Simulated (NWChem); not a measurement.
Geometry relaxation, with input and output: SiH$_{3}$F

System: SiH$_{3}$F.
Method: HCTH/120/STO-6G, RKS, dispersion D3(BJ) (NWChem 7.3.0).

The geometry comes from this level: PBE0-D4/def2-TZVP.

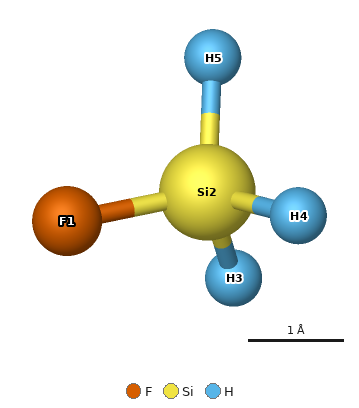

**Figure 1.** The input geometry (ball-and-stick view, seen at a tilt; atoms are numbered from 1 in the order of the input).

## The input
```python
from ase import Atoms
from ase.calculators.nwchem import NWChem
from ase.optimize import BFGS

system = Atoms(['F', 'Si', 'H', 'H', 'H'], positions=[
    [-1.274600, 0.162800, 0.858000],
    [0.043300, -0.019300, -0.030700],
    [-0.367800, -0.192600, -1.443700],
    [0.768600, -1.217900, 0.451600],
    [0.880500, 1.193400, 0.123400],
])

calc = NWChem(
    label='geom',
    theory='dft',
    memory='2200 mb',
    basis='STO-6G',
    dft={'xc': 'hcth120', 'mult': '1', 'disp': 'vdw 4', 'grid': 'fine', 'direct': None, 'mulliken': None, 'print': 'low'},
)
system.calc = calc

opt = BFGS(system, trajectory="opt.traj")
done = opt.run(fmax=0.05, steps=60)
print("converged:", done)
print(f"energy = {system.get_potential_energy():.6f} eV")
for s, p in zip(system.symbols, system.positions):
    print(f"{s:2s} {p[0]:11.6f} {p[1]:11.6f} {p[2]:11.6f}")
```

## File geom.nwi
```
title "geom"

permanent_dir geom

scratch_dir geom

start geom

geometry units angstrom nocenter noautosym noautoz
  F  -1.3190034010038321e+00 1.6893999433163262e-01 8.8794063327432438e-01
  Si 3.5985380553471405e-02 -1.8313989546194096e-02 -2.5797165405481652e-02
  H  -3.3019000889790318e-01 -1.9187402796172731e-01 -1.4257128559437711e+00
  H  7.7710997794150471e-01 -1.1909305409414184e+00 4.2099288133857865e-01
  H  8.8610088495573336e-01 1.1585843662070923e+00 1.0117218573735602e-01
end

memory 2200 mb

basis noprint
   * library STO-6G
end

dft
  xc hcth120
  mult 1
  disp vdw 4
  grid fine
  direct
  mulliken
  print low
end

task dft gradient
```

Hardware: 1 thread of Intel Xeon (Sapphire Rapids), 64 GiB of memory available, shared host.

Run as:
```bash
export ASE_NWCHEM_COMMAND="nwchem PREFIX.nwi > PREFIX.nwo"
python run.py
```

## What the program printed
```
Step          Energy          fmax
BFGS:    0   -10602.625338        1.678474
BFGS:    1   -10602.667490        0.429482
BFGS:    2   -10602.673473        0.340754
BFGS:    3   -10602.690123        0.161481
BFGS:    4   -10602.690750        0.099462
BFGS:    5   -10602.691246        0.007883
converged: True
energy = -10602.691246 eV
F    -1.319003    0.168940    0.887941
Si    0.035985   -0.018314   -0.025797
H    -0.330190   -0.191874   -1.425713
H     0.777110   -1.190931    0.420993
H     0.886101    1.158584    0.101172
```

## Trajectory as extended XYZ (Å, eV, eV/Å), 6 frames, from step=0 to step=5
```
5
Properties=species:S:1:pos:R:3:forces:R:3 step=0 energy=-10602.62534
F    -1.2746    0.1628    0.8580   -1.3825   0.1911   0.9324
Si    0.0433   -0.0193   -0.0307    1.3302  -0.1849  -0.8998
H    -0.3678   -0.1926   -1.4437    0.3173   0.0435   0.4253
H     0.7686   -1.2179    0.4516   -0.1114   0.4294  -0.2908
H     0.8805    1.1934    0.1234   -0.1536  -0.4790  -0.1671
5
Properties=species:S:1:pos:R:3:forces:R:3 step=1 energy=-10602.66749
F    -1.2943    0.1655    0.8713   -0.0411   0.0057   0.0277
Si    0.0623   -0.0219   -0.0435   -0.3540   0.0490   0.2381
H    -0.3633   -0.1920   -1.4376    0.2833   0.0049   0.1317
H     0.7670   -1.2118    0.4475    0.0668   0.2000  -0.2300
H     0.8783    1.1866    0.1210    0.0450  -0.2597  -0.1676
5
Properties=species:S:1:pos:R:3:forces:R:3 step=2 energy=-10602.67347
F    -1.2963    0.1658    0.8727   -0.0801   0.0111   0.0539
Si    0.0587   -0.0215   -0.0412   -0.2806   0.0388   0.1894
H    -0.3590   -0.1919   -1.4354    0.2432   0.0021   0.0974
H     0.7678   -1.2086    0.4440    0.0676   0.1605  -0.1957
H     0.8788    1.1825    0.1185    0.0499  -0.2125  -0.1451
5
Properties=species:S:1:pos:R:3:forces:R:3 step=3 energy=-10602.69012
F    -1.3121    0.1680    0.8833   -0.1330   0.0184   0.0897
Si    0.0393   -0.0188   -0.0281   -0.0128   0.0018   0.0098
H    -0.3335   -0.1914   -1.4233    0.0129  -0.0122  -0.0853
H     0.7737   -1.1904    0.4232    0.0640  -0.0579   0.0003
H     0.8826    1.1589    0.1035    0.0691   0.0500  -0.0146
5
Properties=species:S:1:pos:R:3:forces:R:3 step=4 energy=-10602.69075
F    -1.3149    0.1684    0.8852   -0.0819   0.0113   0.0553
Si    0.0378   -0.0186   -0.0271   -0.0134   0.0018   0.0094
H    -0.3317   -0.1915   -1.4238    0.0013  -0.0090  -0.0657
H     0.7750   -1.1900    0.4219    0.0449  -0.0481   0.0069
H     0.8839    1.1582    0.1023    0.0492   0.0440  -0.0058
5
Properties=species:S:1:pos:R:3:forces:R:3 step=5 energy=-10602.69125
F    -1.3190    0.1689    0.8879    0.0000  -0.0001   0.0001
Si    0.0360   -0.0183   -0.0258   -0.0038   0.0004   0.0022
H    -0.3302   -0.1919   -1.4257   -0.0029  -0.0009  -0.0066
H     0.7771   -1.1909    0.4210    0.0030  -0.0063   0.0030
H     0.8861    1.1586    0.1012    0.0037   0.0068   0.0013
```

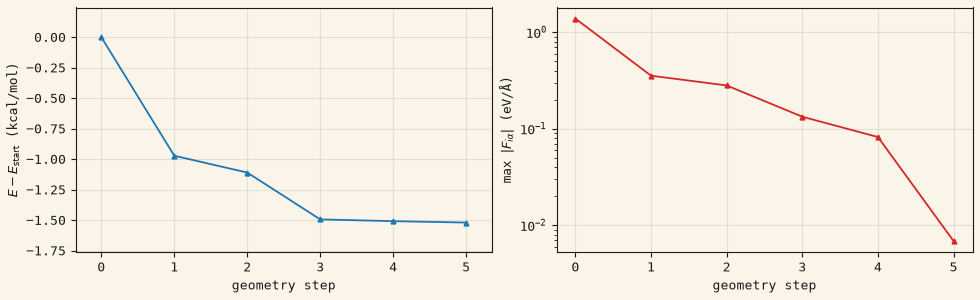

**Figure 2.** Progress of the relaxation, step by step (steps are counted from 0).

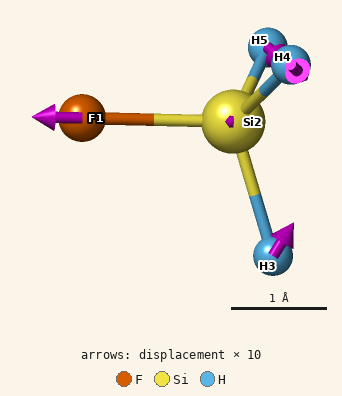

**Figure 3.** The starting structure with the displacements as pink arrows, magnified 10 times (ball-and-stick view, seen at a tilt). The two geometries are laid on each other by the best rigid fit. The energy falls by 1.52 kcal/mol in 5 geometry steps. Largest force component: 1.4 eV/Å at the start, 0.0068 eV/Å at the end. F1 moves most after the best rigid fit: 0.054 Å. By element the largest moves are F 0.054 Å, H 0.042 Å, Si 0.009 Å. Among the contacts that change: F1–Si2 1.600 → 1.645 Å, Si2–H3 1.482 → 1.457 Å. (Atoms are counted from 1 in the order of the input.)

## Summary

| quantity | value |
| --- | --- |
| outcome | converged |
| total energy | −389.641720 hartree |
| dispersion energy | −0.003431 hartree |
| largest force | 0.008 eV/Å |
| wall time | 27 s |
| peak memory | 0.12 GiB |
